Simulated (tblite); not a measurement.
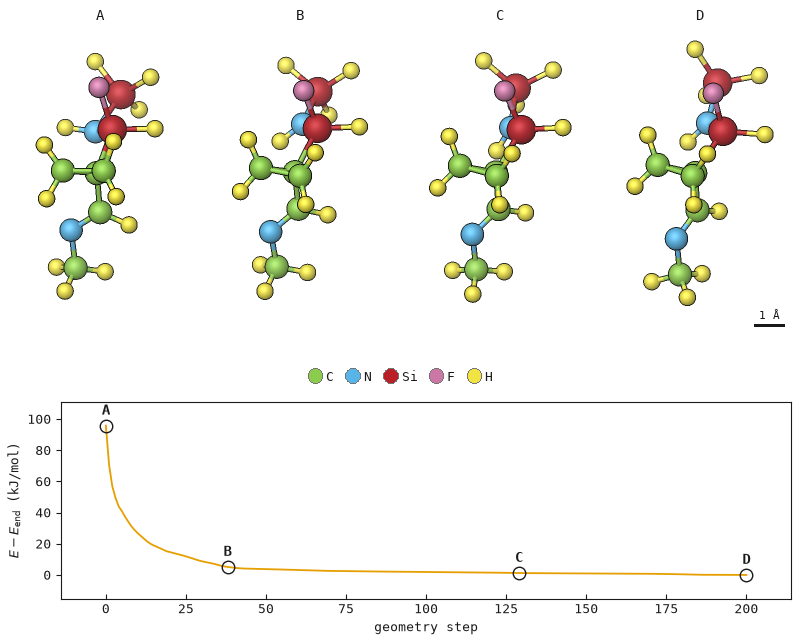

Frames of a relaxation of C₅H₁₃FN₂Si₂, marked on the history of the run. A ball-and-stick model, seen from a free direction.

Method: GFN2-xTB geometry optimisation, gas phase in tblite 0.8.0. 

Q: Describe the path.

A: The atom that moves furthest after the best rigid fit is an H atom (1.23 Å). By element the largest moves are H 1.23 Å, N 0.63 Å, F 0.60 Å, C 0.52 Å, Si 0.41 Å. Near-neighbour distances that change, for instance: N–Si 1.793 → 1.717 Å, C–H 1.136 → 1.080 Å, F–Si 1.665 → 1.617 Å, N–Si 1.783 → 1.739 Å. Bond angles that change, for instance: Si–N–Si 106.3° → 127.6°, N–Si–H 105.5° → 112.6°, C–Si–F 114.5° → 107.5°. Among other motions, torsion angles change about C–C by about 65°. After 200 geometry steps the energy has fallen by 95.8 kJ/mol. From step 0 to 38: an H atom moves most (0.70 Å), energy −90.6 kJ/mol. From step 38 to 129: an H atom moves most (0.69 Å), energy −3.92 kJ/mol. From step 129 to 200: H atoms move most (0.66 Å), energy −1.22 kJ/mol.

Time and hardware: the GFN2-xTB geometry optimisation behind this (23 atoms in its input) took 3.7 s (wall time) on one thread of Arm Neoverse N1, with a peak memory of 0.19 GiB. The host was shared with other jobs.
